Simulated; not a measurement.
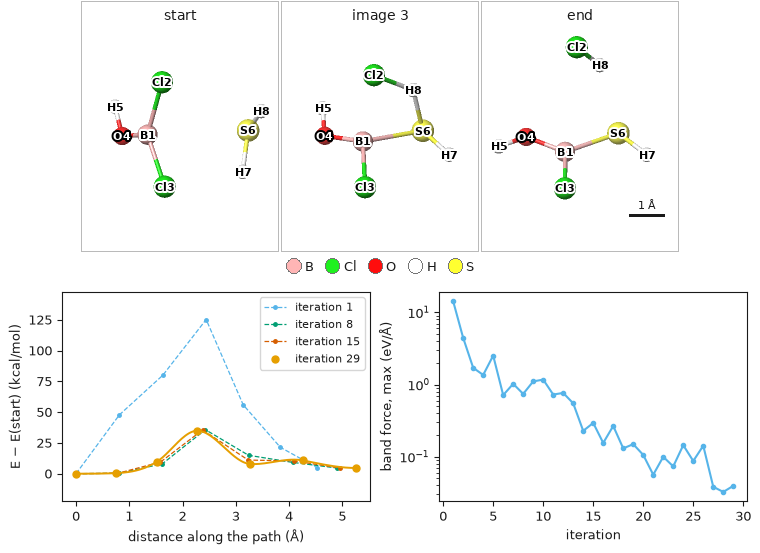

NEB run on BH3SOCl2, made up at the start of BHOCl2 and H2S. Images are numbered from 0 (start) to 6 (end). The plot follows the band through its iterations. A ball-and-stick model, seen at a tilt.

Computed with an electronic-structure code, RKS BHLYP-D4/def2-SVP. Settings: 5 movable images; climbing image; force threshold 0.05 eV/Å; iteration limit 60; starting path through a guess of the saddle point.

Did the band converge, and can the barrier be trusted?

The run is converged, with reservations. The band converged in 29 iterations. The largest component of the band force went from 14 to 0.039 eV/Å. The climbing image converged on the top of the path. Its vibrational analysis gives one imaginary mode (1059i cm⁻¹), as a transition state must have. The first iteration put the highest image at 125.2 kcal/mol. The energy climbs by 34.9 kcal/mol to image 3 and then falls by 30.2 kcal/mol, so the end point sits at +4.7 kcal/mol. The profile has 2 maxima (images 3, 5) with a dip at image 4 (+7.9 kcal/mol), so the process runs in steps.

Limits of the set-up: the start holds two separate molecules, 3.0 Å apart at their closest, whose relative position is a soft coordinate.

The run took 8 min on 2 threads of Intel(R) Xeon(R) Platinum 8259CL CPU @ 2.50GHz (Skylake/Cascade Lake), on a shared host, peak memory 0.26 GiB.
